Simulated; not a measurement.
**Geometry relaxation of MgO (charge +1)**

MgO (magnesium oxide), charge +1, multiplicity 2, computed with HF/cc-pVTZ, UHF.

The geometry was optimised with HF/cc-pVTZ. Figures and captions count atoms from 1; the log counts them from 0 in places.

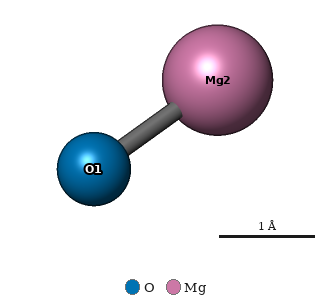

*The starting structure (ball-and-stick view, seen at an oblique angle; atoms are numbered from 1 in the order of the input). Sticks mark near contacts.*

## Input file
```yaml
crystal:
  periodic: [false, false, false]
  atoms:
    - {symbol: O, position_ang: [-0.000000, -0.000000, -0.043001]}
    - {symbol: Mg, position_ang: [0.000000, 0.000000, 1.684971]}
basis:
  gaussian: {orbitals: cc-pVTZ}
total_charge: 1
magnetization: {spin_polarized: true, initial_magnetization: 1}
hamiltonian: {xc: hf}
relax: {}
```

Run on 1 thread of Arm Neoverse V2, 24 GiB of memory available, shared host.

Launched with:
```bash
dft run input.yaml --threads 1 --pin off --max-ram 3480MiB --events-out events.jsonl --progress --plain --runs-dir runs
```

## Log
```
The last accepted step is kept in runs//last_step.txt (removed where the run ends without a failure and the disk answers)
Functional definition: HF
  name "HF"
  exchange = exact_x
  correlation = 0
561 factors; their error is unknown
mean field evaluation 1: about -7454.1280 eV, gradient 4.4e1 eV
mean field evaluation 2: about -7457.5947 eV, gradient 3.0e1 eV
mean field evaluation 4: about -7460.7795 eV, gradient 3.3e-1 eV
mean field evaluation 8: about -7461.1931 eV, gradient 4.0e-1 eV
mean field evaluation 16: about -7461.1935 eV, gradient 2.2e-5 eV
mean field evaluation 32: about -7458.5967 eV, gradient 2.4e1 eV
mean field evaluation 64: about -7459.4767 eV, gradient 5.2e0 eV
mean field evaluation 96: about -7455.8104 eV, gradient 5.7e0 eV
mean field evaluation 128: about -7457.5953 eV, gradient 3.0e1 eV
mean field -7461.19345131 eV, -274.1938019572 hartree, gradient 2.2e-5 eV, S^2 0.761443; 4 other end points of the search recorded, 0 dependent functions left out
the calculation of the forces begins
reference -7461.19345131 eV, -274.1938019572 hartree; 10, 9 occupied and 54, 55 virtual orbitals, 561 factors
relax step   1: F+E_penalty+E_count = -7461.19345131 eV  Δ(F+E_penalty+E_count) = +0.000e0 eV  max|allowed force component| = 1.888e0 eV/Å  Δτ_max = 0.0000 Å  (228 SCF iters, accepted)
these checks for a lower state are left out or cut short: starts, cluster_reference, orbital_swaps, neighbouring_geometries, increment
561 factors; their error is unknown
mean field -7461.24024296 eV, -274.1955215185 hartree, gradient 1.4e-5 eV, S^2 0.763094; 0 other end points of the search recorded, 0 dependent functions left out
the calculation of the forces begins
reference -7461.24024296 eV, -274.1955215185 hartree; 10, 9 occupied and 54, 55 virtual orbitals, 561 factors
relax step   2: F+E_penalty+E_count = -7461.24024296 eV  Δ(F+E_penalty+E_count) = -4.679e-2 eV  max|allowed force component| = 9.272e-1 eV/Å  Δτ_max = 0.0168 Å  (50 SCF iters, accepted)
these checks for a lower state are left out or cut short: starts, cluster_reference, orbital_swaps, neighbouring_geometries, increment
561 factors; their error is unknown
mean field -7461.25738229 eV, -274.1961513771 hartree, gradient 1.7e-5 eV, S^2 0.765462; 0 other end points of the search recorded, 0 dependent functions left out
the calculation of the forces begins
reference -7461.25738229 eV, -274.1961513771 hartree; 10, 9 occupied and 54, 55 virtual orbitals, 561 factors
relax step   3: F+E_penalty+E_count = -7461.25738229 eV  Δ(F+E_penalty+E_count) = -1.714e-2 eV  max|allowed force component| = 9.083e-2 eV/Å  Δτ_max = 0.0172 Å  (50 SCF iters, accepted)
these checks for a lower state are left out or cut short: starts, cluster_reference, orbital_swaps, neighbouring_geometries, increment
561 factors; their error is unknown
mean field evaluation 160: about -7461.2576 eV, gradient 1.9e-5 eV
mean field -7461.25756915 eV, -274.1961582443 hartree, gradient 2.4e-5 eV, S^2 0.765813; 0 other end points of the search recorded, 0 dependent functions left out
the calculation of the forces begins
reference -7461.25756915 eV, -274.1961582443 hartree; 10, 9 occupied and 54, 55 virtual orbitals, 561 factors
relax step   4: F+E_penalty+E_count = -7461.25756915 eV  Δ(F+E_penalty+E_count) = -1.869e-4 eV  max|allowed force component| = 1.239e-3 eV/Å  Δτ_max = 0.0021 Å  (50 SCF iters, accepted)
561 factors; their error is unknown
mean field evaluation 192: about -7460.8800 eV, gradient 1.1e0 eV
mean field evaluation 224: about -7460.0841 eV, gradient 1.1e-1 eV
mean field evaluation 256: about -7459.6713 eV, gradient 3.0e0 eV
mean field evaluation 288: about -7460.3092 eV, gradient 1.6e-5 eV
```

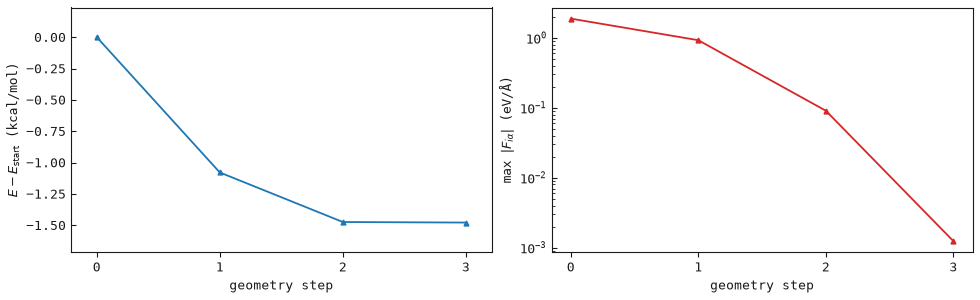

*Progress of the relaxation, step by step (the first geometry is step 0 here and step 1 in the log).*

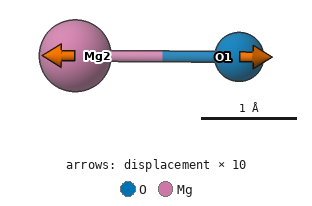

*The starting structure with the displacements as orange arrows, magnified 10 times (ball-and-stick view, seen at a tilt). The two geometries are laid on each other by the best rigid fit.*

Over 3 geometry steps the energy falls by 1.48 kcal/mol. The largest force component goes from 1.9 to 0.0012 eV/Å. The largest moves after the best rigid fit, 0.036 Å, are those of O1 and Mg2. By element the largest moves are Mg 0.036 Å, O 0.036 Å. Among the contacts that change: O1–Mg2 1.728 → 1.800 Å. (Atoms are counted from 1 in the order of the input.)

```
mean field -7461.25756915 eV, -274.1961582443 hartree, gradient 2.3e-5 eV, S^2 0.765813; 5 other end points of the search recorded, 0 dependent functions left out
the calculation of the forces begins
reference -7461.25756915 eV, -274.1961582443 hartree; 10, 9 occupied and 54, 55 virtual orbitals, 561 factors
Total energy: -7461.25756915 eV, -274.1961582443 hartree
Atom 0 at    -0.000000     0.000000    -0.079112 Å, force    -0.000000    -0.000000     0.001239 eV/Å
Atom 1 at     0.000000    -0.000000     1.721082 Å, force     0.000000     0.000000    -0.001239 eV/Å
Dipole moment:     0.000000    -0.000000     1.933253 e Å
```

## Trajectory as extended XYZ (Å, eV, eV/Å), 4 frames, from step=1 to step=4
```
2
Properties=species:S:1:pos:R:3:forces:R:3 step=1 energy=-7461.19345
O     0.0000    0.0000   -0.0430    0.0000   0.0000  -1.8876
Mg    0.0000    0.0000    1.6850    0.0000   0.0000   1.8876
2
Properties=species:S:1:pos:R:3:forces:R:3 step=2 energy=-7461.24024
O     0.0000    0.0000   -0.0598    0.0000   0.0000  -0.9272
Mg    0.0000    0.0000    1.7017    0.0000   0.0000   0.9272
2
Properties=species:S:1:pos:R:3:forces:R:3 step=3 energy=-7461.25738
O     0.0000    0.0000   -0.0770    0.0000   0.0000  -0.0908
Mg    0.0000    0.0000    1.7190    0.0000   0.0000   0.0908
2
Properties=species:S:1:pos:R:3:forces:R:3 step=4 energy=-7461.25757
O     0.0000    0.0000   -0.0791    0.0000   0.0000   0.0012
Mg    0.0000    0.0000    1.7211    0.0000   0.0000  -0.0012
```

## Results in brief

- outcome: converged
- total energy: −274.196158 hartree
- basis functions: 64
- largest force: 0.001 eV/Å
- ⟨S²⟩: 0.766
- SCF solution under orbital rotations: stable
- wall time: 3.6 s
- peak memory: 0.12 GiB
